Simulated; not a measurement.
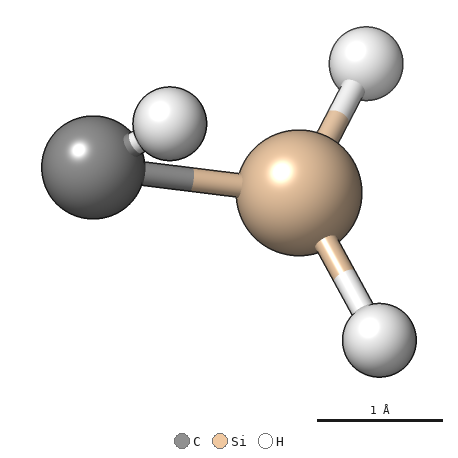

Starting geometry of the run.

The calculation was set up as follows.

```yaml
crystal:
  periodic: [false, false, false]
  atoms:
    - {symbol: C, position_ang: [0.454059, -0.771986, 0.554925]}
    - {symbol: Si, position_ang: [-0.282943, 0.479852, -0.345220]}
    - {symbol: H, position_ang: [0.611625, -0.615814, -0.220063]}
    - {symbol: H, position_ang: [-1.570352, 0.114739, -0.964023]}
    - {symbol: H, position_ang: [0.476612, 1.743235, -0.370616]}
basis:
  gaussian: {orbitals: def2-SVP}
total_charge: 1
hamiltonian: {xc: pbe, dispersion: d4}
relax: {f_tol: 0.03, max_steps: 250}
```

It was started with:

```sh
dft run in.yaml --threads 2 --pin off --events-out ev --progress --plain --max-ram 4352MiB
```

Output (its end):

```
mean field -8941.47082967 eV, -328.5929922439 hartree, gradient 2.1e-5 eV, S^2 0.000000; 1 other end points of the search recorded, 0 dependent functions left out
the calculation of the forces begins
reference -8941.47085685 eV, -328.5929932425 hartree; 11, 11 occupied and 36, 36 virtual orbitals, 528 factors
Total energy: -8941.51828106 eV, -328.5947360502 hartree
Atom 0 at     0.543203    -0.643411    -0.013134 Å, force     0.008971    -0.012644    -0.000735 eV/Å
Atom 1 at    -0.441464     0.706896    -0.430991 Å, force     0.003398    -0.000808     0.006857 eV/Å
Atom 2 at     1.181436    -1.507458     0.243345 Å, force    -0.011854     0.013380    -0.002694 eV/Å
Atom 3 at    -1.831220     0.361958    -0.864145 Å, force     0.000588    -0.001526    -0.001332 eV/Å
Atom 4 at     0.237045     2.032041    -0.280072 Å, force    -0.001104     0.001597    -0.002095 eV/Å
Dipole moment:     0.008981    -0.011423    -0.000269 e Å
```

Time and hardware: the run behind this (5 atoms in its input) needed 7 s (wall time) on 2 threads of Arm Neoverse V2. The host was shared, so the time is rough. The program was a development build.
